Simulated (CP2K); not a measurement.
# NEXAFS of methylthiopyrazine from linear-response TDDFT

Where do the core excitations of methylthiopyrazine lie (S L₂,₃ edge), and which settings decide that?

Calculated with CP2K 2026.2; linear-response TDDFT with core-valence separation, all-electron GAPW.

**1. Set-up**

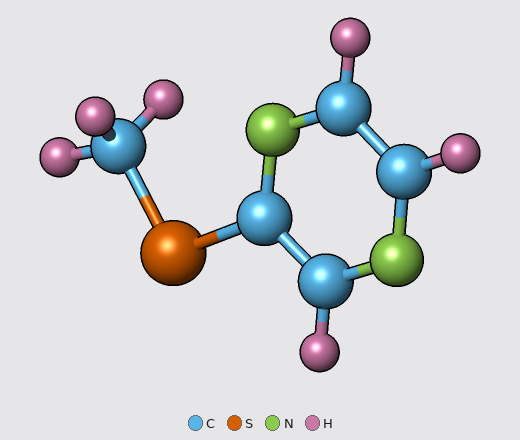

Start, viewed tilted; carbon blue, sulfur orange, nitrogen green, hydrogen pink.

Bond lengths: C1–S2 1.812 Å, S2–C3 1.782 Å, C3–C4 1.393 Å, C4–N5 1.358 Å, N5–C6 1.350 Å, C6–C7 1.384 Å, C3–N8 1.354 Å, C7–N8 1.354 Å, C1–H9 1.094 Å, C1–H10 1.094 Å, C1–H11 1.094 Å, C4–H12 1.085 Å, C6–H13 1.084 Å, C7–H14 1.084 Å. Angles: C1–S2–C3 100.5°, S2–C1–H9 108.9°, S2–C1–H10 110.8°, S2–C1–H11 110.8°, H9–C1–H10 108.2°, H9–C1–H11 108.2°, H10–C1–H11 109.8°, S2–C3–C4 119.8°, S2–C3–N8 119.2°, C4–C3–N8 121.0°, C3–C4–N5 123.3°, C3–C4–H12 121.5°, N5–C4–H12 115.2°, C4–N5–C6 115.0°.

**2. Geometry**

The start structure is a rough guess, built from the bonding pattern.

run.inp reads:

```
&GLOBAL
  PROJECT mol
  RUN_TYPE GEO_OPT
  PRINT_LEVEL LOW
  PREFERRED_DIAG_LIBRARY SCALAPACK
&END GLOBAL
&MOTION
  &GEO_OPT
    OPTIMIZER BFGS
    MAX_ITER 60
    MAX_FORCE 6.0E-4
    MAX_DR 6.0E-3
    RMS_DR 3.0E-3
  &END GEO_OPT
&END MOTION
&FORCE_EVAL
  &DFT
    BASIS_SET_FILE_NAME BASIS_MOLOPT_UZH
    POTENTIAL_FILE_NAME POTENTIAL_UZH
    CHARGE 0
    &MGRID
      CUTOFF 320
      REL_CUTOFF 40
    &END MGRID
    &SCF
      EPS_SCF 1.0E-6
      MAX_SCF 60
    &END SCF
    &XC
      &XC_FUNCTIONAL PBE
      &END XC_FUNCTIONAL
    &END XC
  &END DFT
  &SUBSYS
    &CELL
      ABC 15 15 15
      PERIODIC XYZ
    &END CELL
    &TOPOLOGY
      &CENTER_COORDINATES
      &END CENTER_COORDINATES
    &END TOPOLOGY
    &COORD
      C    -2.675100    0.384200   -0.069600
      S    -1.779000   -1.185100   -0.195700
      C    -0.097800   -0.609700   -0.067200
      C     0.952700   -1.522600   -0.119000
      N     2.259000   -1.161200   -0.028100
      C     2.475400    0.163200    0.118200
      C     1.438600    1.078900    0.170800
      N     0.137100    0.715900    0.079900
      H    -3.748400    0.185100   -0.134100
      H    -2.474700    0.870300    0.889300
      H    -2.402000    1.054800   -0.889100
      H     0.774700   -2.586400   -0.236600
      H     3.511700    0.472600    0.192700
      H     1.627700    2.140000    0.288500
    &END COORD
    &KIND C
      BASIS_SET TZV2P-MOLOPT-PBE-GTH-q4
      POTENTIAL GTH-PBE-q4
    &END KIND
    &KIND S
      BASIS_SET TZV2P-MOLOPT-PBE-GTH-q6
      POTENTIAL GTH-PBE-q6
    &END KIND
    &KIND N
      BASIS_SET TZV2P-MOLOPT-PBE-GTH-q5
      POTENTIAL GTH-PBE-q5
    &END KIND
    &KIND H
      BASIS_SET TZV2P-MOLOPT-PBE-GTH-q1
      POTENTIAL GTH-PBE-q1
    &END KIND
  &END SUBSYS
&END FORCE_EVAL
```

Command:

```sh
OMP_NUM_THREADS=2 cp2k.psmp -i run.inp -o run.out
```

Numbers of over 12 decimals in the logs are rounded to 6 here.

What it wrote:

```text
 [... set-up and first SCF ...]
    20 DIIS/Diag.  0.68E-06    1.7     0.00000087       -62.0789913948 -1.78E-13
  *** SCF run converged in    20 steps ***
  Electronic density on regular grids:        -41.9999999993        0.0000000007
  Core density on regular grids:               41.9999999968       -0.0000000032
  Total charge density on r-space grids:       -0.0000000024
  Total charge density g-space grids:          -0.0000000024
  Overlap energy of the core charge distribution:               2.73974e-06
[...]
Total charge density on r-space grids:       -0.0000000019
  Total charge density g-space grids:          -0.0000000019
  Overlap energy of the core charge distribution:               2.41204e-06
  Self energy of the core charge distribution:               -148.964360
  Core Hamiltonian energy:                                     43.699900
  Hartree energy:                                              61.285078
  Exchange-correlation energy:                                -18.101720
  Total energy:                                               -62.081100
 ENERGY| Total FORCE_EVAL ( QS ) energy [hartree]            -62.081100
```

Run time: 9.1 min. Hardware: 2 threads of Arm Neoverse V2, shared host; peak memory 1.6 GiB; 15 min of CPU time.

The optimisation converged. Bond lengths (Å): C1–S2 1.807, S2–C3 1.760, C3–C4 1.416, C3–N8 1.340, C4–N5 1.332, N5–C6 1.350, C6–C7 1.392, C7–N8 1.347, C–H 1.091 to 1.097.

**3. S L₂,₃ edge, PBEh(45%), aug-cc-pVDZ**

One atom of each bonding pattern is excited: S2 (bonded to 2 C).

run.inp reads:

```
&GLOBAL
  PROJECT mol
  RUN_TYPE ENERGY
  PRINT_LEVEL LOW
  PREFERRED_DIAG_LIBRARY SCALAPACK
&END GLOBAL
&FORCE_EVAL
  &DFT
    BASIS_SET_FILE_NAME EMSL_BASIS_SETS
    POTENTIAL_FILE_NAME POTENTIAL
    AUTO_BASIS RI_XAS MEDIUM
    CHARGE 0
    &MGRID
      CUTOFF 300
      REL_CUTOFF 50
      NGRIDS 5
    &END MGRID
    &QS
      METHOD GAPW
    &END QS
    &POISSON
      PERIODIC NONE
      PSOLVER WAVELET
    &END POISSON
    &SCF
      SCF_GUESS ATOMIC
      EPS_SCF 1.0E-07
      MAX_SCF 60
    &END SCF
    &RELATIVISTIC
      METHOD ZORA
      ZORA_TYPE MP
      TRANSFORMATION ATOM
    &END RELATIVISTIC
    &XC
      &XC_FUNCTIONAL
        &HYB_GGA_XC_PBEH
          _BETA 0.45
        &END HYB_GGA_XC_PBEH
      &END XC_FUNCTIONAL
      &HF
        FRACTION 0.45
        &MEMORY
          MAX_MEMORY 4800
        &END MEMORY
      &END HF
    &END XC
    &XAS_TDP
      &DONOR_STATES
        DEFINE_EXCITED BY_INDEX
        ATOM_LIST 2
        STATE_TYPES 2p
        N_SEARCH 12
        LOCALIZE
      &END DONOR_STATES
      TAMM_DANCOFF T
      N_EXCITED 16
      EXCITATIONS RCS_SINGLET
      EXCITATIONS RCS_TRIPLET
      SOC
      GRID S 150 200
      &KERNEL
        RI_REGION 3
        &XC_FUNCTIONAL
          &HYB_GGA_XC_PBEH
            _BETA 0.45
          &END HYB_GGA_XC_PBEH
        &END XC_FUNCTIONAL
        &EXACT_EXCHANGE
          FRACTION 0.45
        &END EXACT_EXCHANGE
      &END KERNEL
    &END XAS_TDP
    &LOCALIZE
    &END LOCALIZE
  &END DFT
  &SUBSYS
    &CELL
      ABC 16 16 16
      PERIODIC NONE
    &END CELL
    &TOPOLOGY
      &CENTER_COORDINATES
      &END CENTER_COORDINATES
    &END TOPOLOGY
    &COORD
      C    -2.678328    0.346822   -0.103912
      S    -1.735872   -1.192406   -0.200578
      C    -0.090441   -0.582640   -0.061623
      C     0.977790   -1.511022   -0.109804
      N     2.250252   -1.130164   -0.005011
      C     2.469027    0.193530    0.149101
      C     1.418976    1.106235    0.191907
      N     0.129609    0.730633    0.088382
      H    -3.732332    0.056061   -0.187863
      H    -2.499947    0.851632    0.851751
      H    -2.405154    1.017493   -0.925986
      H     0.783825   -2.579388   -0.237290
      H     3.507362    0.517447    0.236769
      H     1.605233    2.175766    0.314157
    &END COORD
    &KIND C
      BASIS_SET aug-cc-pVDZ
      POTENTIAL ALL
    &END KIND
    &KIND S
      BASIS_SET aug-cc-pVDZ
      POTENTIAL ALL
    &END KIND
    &KIND N
      BASIS_SET aug-cc-pVDZ
      POTENTIAL ALL
    &END KIND
    &KIND H
      BASIS_SET aug-cc-pVDZ
      POTENTIAL ALL
    &END KIND
  &END SUBSYS
&END FORCE_EVAL
```

What it wrote:

```text
[banner, memory and clock lines left out]
 [... set-up lines ...]
 [... banner ...]
 TOTAL NUMBERS AND MAXIMUM NUMBERS
  Total number of            - Atomic kinds:                                   4
                             - Atoms:                                         14
                             - Shell sets:                                    94
                             - Shells:                                       104
                             - Primitive Cartesian functions:                185
                             - Cartesian basis functions:                    258
                             - Spherical basis functions:                    242
  Maximum angular momentum of the orbital basis functions:                     2
 SCF PARAMETERS         Density guess:                                    ATOMIC
                        max_scf:                                              60
                        max_scf_history:                                       0
                        max_diis:                                              4
                        eps_scf:                                        1.00E-07
                        eps_scf_history:                                0.00E+00
                        eps_diis:                                       1.00E-01
                        eps_eigval:                                     1.00E-05
                        level_shift [a.u.]:                             0.000000
                        Mixing method:                           DIRECT_P_MIXING
                        No outer SCF
 Extrapolation method: initial_guess
 Number of electrons:                                                         66
 Number of occupied orbitals:                                                 33
 Number of molecular orbitals:                                                33
 Number of orbital functions:                                                242
 Number of independent orbital functions:                                    242
 SCF WAVEFUNCTION OPTIMIZATION
  Step     Update method      Time    Convergence         Total energy    Change
     1 P_Mix/Diag. 0.40E+00   30.7     1.23897658      -705.5072631767 -7.06E+02
     2 P_Mix/Diag. 0.40E+00    6.1     0.77312833      -704.2769215084  1.23E+00
     3 P_Mix/Diag. 0.40E+00    6.1     0.48422648      -703.7160690882  5.61E-01
     4 P_Mix/Diag. 0.40E+00    6.1     0.30421354      -703.4459215153  2.70E-01
     5 P_Mix/Diag. 0.40E+00    6.0     0.19054431      -703.3084966256  1.37E-01
     6 P_Mix/Diag. 0.40E+00    6.0     0.11875418      -703.2352171895  7.33E-02
     7 P_Mix/Diag. 0.40E+00    6.0     0.07361427      -703.1946766805  4.05E-02
     8 DIIS/Diag.  0.18E-02    6.1     0.04667029      -703.1716400117  2.30E-02
     9 DIIS/Diag.  0.25E-03    6.0     0.00026772      -703.1390665563  3.26E-02
    10 DIIS/Diag.  0.33E-03    6.0     0.00068710      -703.1390662573  2.99E-07
    11 DIIS/Diag.  0.13E-03    6.2     0.00021583      -703.1390668616 -6.04E-07
    12 DIIS/Diag.  0.61E-04    6.2     0.00006493      -703.1390669214 -5.98E-08
    13 DIIS/Diag.  0.22E-04    6.3     0.00002195      -703.1390669258 -4.32E-09
    14 DIIS/Diag.  0.87E-05    6.3     0.00000415      -703.1390669263 -5.06E-10
    15 DIIS/Diag.  0.22E-05    6.2     0.00000320      -703.1390669263 -6.83E-11
    16 DIIS/Diag.  0.62E-06    6.1     0.00000066      -703.1390669263 -1.44E-11
    17 DIIS/Diag.  0.31E-06    6.0     0.00000036      -703.1390669263 -1.14E-12
    18 DIIS/Diag.  0.23E-06    6.2     0.00000015      -703.1390669263  3.41E-13
    19 DIIS/Diag.  0.88E-07    6.3     0.00000005      -703.1390669263 -2.27E-13
  *** SCF run converged in    19 steps ***
  Electronic density on regular grids:        -46.0082681288       19.9917318712
  Core density on regular grids:               66.0000000000       -0.0000000000
  Hard and soft densities (Lebedev):         -285.2935595593     -265.3018279537
  Total Rho_soft + Rho1_hard - Rho1_soft      -65.9999997344
  Total charge density (r-space):               0.0000002656
  Total Rho_soft + Rho0_soft (g-space):         0.0000003633
  Overlap energy of the core charge distribution:               8.34702e-06
  Self energy of the core charge distribution:               -421.569222
  Core Hamiltonian energy:                                   -278.813506
  Hartree energy:                                             141.574663
  Exchange-correlation energy:                                -12.707822
  Hartree-Fock Exchange energy:                               -29.801817
  GAPW| Exc from hard and soft atomic rho1:                   -25.876452
  GAPW| local Eh = 1 center integrals:                        -75.944919
  Total energy:                                              -703.139067
  !===========================================================================!
  !                              XAS TDP                                      !
  !    Starting TDDFPT driven X-rays absorption spectroscopy calculations     !
  !===========================================================================!
  # Create and initialize the XAS_TDP environment
 LOCALIZE| The spread relative to a set of orbitals is computed
 LOCALIZE| Orbitals to be localized: Those with index between          1 and       12
 LOCALIZE| Spread defined by the Berry phase operator
 LOCALIZE| Optimal unitary transformation generated by Jacobi algorithm
  XAS_TDP| Reference calculation: Restricted Closed-Shell Kohn-Sham
  XAS_TDP| Tamm-Dancoff Approximation (TDA): On
  XAS_TDP| Transition Dipole Representation: VELOCITY
  XAS_TDP| EPS_PGF_XAS: 1.0E-05 (= EPS_PGF_ORB)
  XAS_TDP| EPS_FILTER: 1.0E-10
  XAS_TDP| Radial Grid(s) Info: Kind,  na,  nr
                                   S, 150, 200
  XAS_TDP| RI Region's Radius:  3.00 Ang
  XAS_TDP| XC Kernel Functional(s) used for the kernel:
 [... set-up lines ...]
  XAS_TDP| Exact Exchange Kernel: Yes
  EXACT_EXCHANGE| Scale: 0.450
  EXACT_EXCHANGE| Potential : Coulomb
  EXACT_EXCHANGE| EPS_SCREENING: 1.0E-08
  XAS_TDP| Overlap matrix occupation:  1.00
  # Localizing core orbitals for better identification
    Spread Functional     sum_in -w_i ln(|z_in|^2)    sum_in w_i(1-|z_in|^2)
                          sum_in w_i(1-|z_in|^2)/n
    Initial Spread (Berry) :                 1.7203891139        1.7176817832
                                             0.1431401486
    Localization by iterative Jacobi rotation
    Localization  for spin   1 converged in  14380 iterations
    Spread Functional     sum_in -w_i ln(|z_in|^2)    sum_in w_i(1-|z_in|^2)
                          sum_in w_i(1-|z_in|^2)/n
    Total Spread (Berry) :                   1.4422981648        1.4407314767
                                             0.1200609564
  # Diagonalize localized MOs wrt the KS matrix in the subspace of each excited
    atom for better donor state identification.
  # Assign the relevant subset of the   12  lowest energy MOs to excited atoms
                    Associated    Associated        Distance to   MO spread (Ang^2)
  Spin  MO index    atom index     atom kind    MO center (Ang)   -w_i ln(|z_ij|^2)
     1         1             2             S          2.518E-06           3.563E-03
     1         9             2             S          2.298E-03           7.642E-02
     1        10             2             S          1.656E-04           6.829E-02
     1        11             2             S          2.144E-03           6.819E-02
     1        12             2             S          4.666E-05           6.807E-02
  # Integrating the xc kernel on the atomic grids ...
      Excited atom, natoms in RI_REGION:
                 2                    9
  # Computing the RI 3-center Coulomb integrals ...
  # Computing the RI 3-center Exchange integrals for batch    1(/   1) of 1 atoms of kind: S
  # Start of calculations for donor state of type 2p for atom   2 of kind S
    The following localized MO(s) have been associated with the donor state(s)
    based on the overlap with the components of a minimal STO basis:
                                             Spin   MO index     overlap(sum)
                                                1         10          1.31248
                                                1         11          1.24197
                                                1         12          1.13405
    The next best overlap for spin 1 is 0.00961 for MO with index    9
    Mulliken population analysis retricted to the associated MO(s) yields:
                                                  Spin  MO index     charge
                                                     1        10      1.002
                                                     1        11      1.001
                                                     1        12      1.000
    Calculations done:
    First singlet XAS excitation energy (eV):                164.326111
    First triplet XAS excitation energy (eV):                164.127119
    First SOC XAS excitation energy (eV):                    163.772807
  !===========================================================================!
  !     End of TDDFPT driven X-rays absorption spectroscopy calculations      !
  !===========================================================================!
 ENERGY| Total FORCE_EVAL ( QS ) energy [hartree]           -703.139067
```

Run time: 2.6 min. Hardware: 2 threads; peak memory 3.8 GiB.

242 basis functions. The leading line of an atom is its first one with 35 % of the strongest within 2.5 eV of its lowest line over the strength cut. The first lines with a strength over 0.0003, states within 0.01 eV together:

| atom | energy (eV) | states | strength, one atom |
| --- | --- | --- | --- |
| S2 (bonded to 2 C) | 163.94 | 1 | 0.0019 |
|  | 164.17 | 1 | 0.0012 |
|  | 164.42 | 1 | 0.0004 |
|  | 164.49 | 2 | 0.0005 |
|  | 165.03 | 1 | 0.0014 |
|  | 165.26 | 2 | 0.0027 |
|  | 165.27 | 1 | 0.0004 |

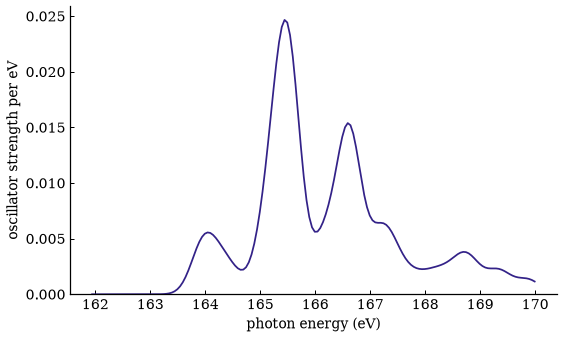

The S L₂,₃ spectrum of all atoms, Gaussian full width 0.5 eV.

**4. GW2X correction, S L₂,₃ edge**

Changed: GW2X switched on. The orbitals of the earlier run with this functional and basis are copied in, so most of the SCF is skipped.

run.inp: that of step 3 with these lines changed.

```diff
@@ -25,3 +25,3 @@
     &SCF
-      SCF_GUESS ATOMIC
+      SCF_GUESS RESTART
       EPS_SCF 1.0E-07
@@ -72,2 +72,4 @@
       &END KERNEL
+      &GW2X
+      &END GW2X
     &END XAS_TDP
```

What it wrote:

```text
 [... SCF ...]
 Total energy:                                              -703.139067
 [...]
  # Start of calculations for donor state of type 2p for atom   2 of kind S
    The following localized MO(s) have been associated with the donor state(s)
    based on the overlap with the components of a minimal STO basis:
                                             Spin   MO index     overlap(sum)
                                                1         10          1.31248
                                                1         11          1.24197
                                                1         12          1.13405
    The next best overlap for spin 1 is 0.00961 for MO with index    9
    Mulliken population analysis retricted to the associated MO(s) yields:
                                                  Spin  MO index     charge
                                                     1        10      1.002
                                                     1        11      1.001
                                                     1        12      1.000
    - GW2X correction for donor MO with spin  1 and MO index   10:
                             iteration                convergence (eV)
                                     1                        9.118832
                                     2                        1.113661
                                     3                        0.007303
      Final GW2X shift for this donor MO (eV):   2.968941
    - GW2X correction for donor MO with spin  1 and MO index   11:
                             iteration                convergence (eV)
                                     1                        9.133129
[...]
Final GW2X shift for this donor MO (eV):   3.016326
    - GW2X correction for donor MO with spin  1 and MO index   12:
                             iteration                convergence (eV)
[...]
2                        1.135206
                                     3                        0.007610
      Final GW2X shift for this donor MO (eV):   3.047614
    Calculations done:
    First singlet XAS excitation energy (eV):                167.373715
    First triplet XAS excitation energy (eV):                167.097130
    First SOC XAS excitation energy (eV):                    166.764709
    Ionization potentials for XPS (GW2X + SOC):              171.897885
                                                             170.847764
                                                             170.749594
  !===========================================================================!
  !     End of TDDFPT driven X-rays absorption spectroscopy calculations      !
  !===========================================================================!
 ENERGY| Total FORCE_EVAL ( QS ) energy [hartree]           -700.979236
```

It took 49 s on 2 threads; peak memory 4 GiB.

The closing ENERGY line (-700.979 Ha) differs from the SCF total energy (-703.139 Ha); it is printed after the GW2X step and isn't used here.

The lowest line over the strength cut lies at 166.96 eV, against 163.94 eV (PBEh(45%), aug-cc-pVDZ).

Core ionisation energies at this level: S2 170.75/170.85/171.90 eV; the 2p½ level lies 1.10 eV above the 2p3/2 pair.

[end of part 1 of 2]

[Banner, clock and machine lines of the logs are left out without a mark of their own.]

[Logs are printed without paths, hosts, clocks, repeated set-up lines and the standing remarks that a program may print on its own settings, such as how far it seeks lower states.]

[Hosts, paths, dates, database ids (printed as entryN), source tags and the programs' standing remarks are cut or masked in the printed files.]
